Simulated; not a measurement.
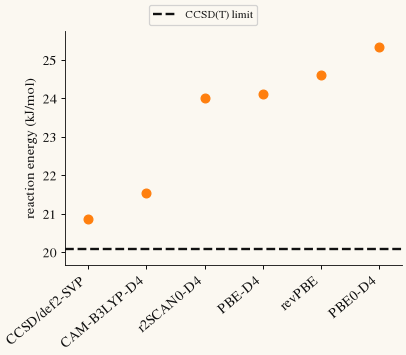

Electronic reaction energy of AlBNH₄OF (OB(F)[NH][AlH2]) + C₂H₈AlB (B[CH2][AlH][CH3]) → CH₅B₂FO (BCB(O)F) + CH₇Al₂N ([CH3][AlH][NH][AlH2]) (SMILES in brackets) at several levels (functionals in def2-TZVPP unless a basis is named), isolated molecules at PBE0-D4 triple-zeta geometries, minima by their frequencies, no zero-point or thermal terms. The line is frozen-core CCSD(T) at the basis limit (MP2 extrapolated from triple and quadruple zeta, plus CCSD(T) less MP2 in a smaller set). No dispersion term is added to revPBE. The distance of CCSD/def2-SVP to the limit includes basis error.

**What do zero-point energy and temperature add?**

Zero-point change 0.3 kJ/mol; at 298.15 K and 1 bar the CCSD(T) limit plus thermal terms gives an enthalpy of reaction of 20.1 and a free energy of 20.5 kJ/mol (harmonic PBE0-D4 modes, ideal gas).

**Give the values.**

```
        level  kJ/mol  less CCSD(T) limit
CCSD/def2-SVP    20.9                 0.8
 CAM-B3LYP-D4    21.5                 1.5
   r2SCAN0-D4    24.0                 3.9
       PBE-D4    24.1                 4.0
       revPBE    24.6                 4.5
      PBE0-D4    25.3                 5.3
CCSD(T) limit    20.1                 0.0
```

Known limits of this run: one conformer of each flexible molecule.
